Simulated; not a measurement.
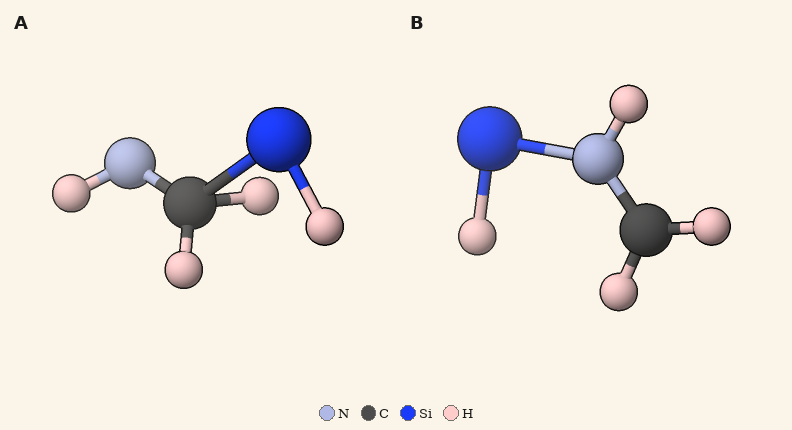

2 stationary structures of one formula. State: neutral, doublet. Geometries: PBE-D4/def2-SVP. Electronic energies: PBE-D4/def2-SVP, without zero-point energy. No frequency run is at hand to confirm each as a minimum. Each is one conformer, not always the lowest.

**Rank them by energy, lowest first.**

B is lowest (Cs); A lies 165.3 kJ/mol above it (C1).

Timing: of two timed runs behind this (inputs of 7 atoms), the shorter needed 12 s of wall time and the longer 22 s, on 2 threads of Arm Neoverse V2. The hosts were shared, so the times are rough. The program was a development build.
